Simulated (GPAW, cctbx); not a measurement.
# VO₂: does the functional change the density? PBE, LDA and r²SCAN

VO₂ (space group P4₂/mnm, No. 136), a = 4.586 Å and c = 2.844 Å. The same cell was run with PBE, LDA and r²SCAN in GPAW, and the bars show how far three structure factors of the conventional cell lie from those by PBE. The cell and the atoms were relaxed with PBE first. The run is spin-polarised and started ferromagnetic. Core electrons are frozen as in free atoms, for r²SCAN as in those by PBE.

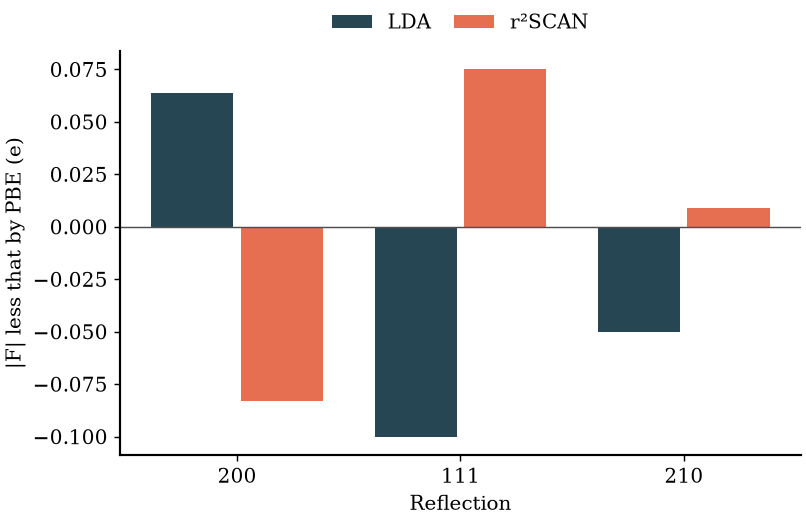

```
functional  F(200) (e)  F(111) (e)  F(210) (e)
       PBE      14.584      19.070      11.327
       LDA      14.648      18.970      11.277
    r²SCAN      14.501      19.145      11.336
```

The largest difference is −0.100 e, by LDA on 111. For comparison, bonding itself changes |F| of 111 by 0.818 e with PBE, so the choice of functional is a small correction to it.

Unless a measurement is named, the values are calculated.

Measured cost of the runs behind these results (VO2), on shared hosts:

| program | run | level | atoms | k-mesh | cutoff | hardware | runs | wall time |
| --- | --- | --- | --- | --- | --- | --- | --- | --- |
| GPAW | SCF and density | PBE, spin-polarised | 6 | 7×4×4 | 550 eV | 4 MPI ranks of Arm Neoverse N1 | 1 | 42 s |
| cctbx | structure factors | – | – | – | – | 1 thread of Arm Neoverse N1 | 3 | 0.68 to 0.89 s each |
| GPAW | SCF and density | LDA, spin-polarised | 6 | 7×4×4 | 550 eV | 4 MPI ranks of Arm Neoverse N1 | 1 | 74 s |
| GPAW | SCF and density | r2SCAN, spin-polarised | 6 | 7×4×4 | 550 eV | 4 MPI ranks of Arm Neoverse N1 | 1 | 2.9 min |

Each time is that of one step. Some steps read the files of earlier runs, which need not all be listed here.
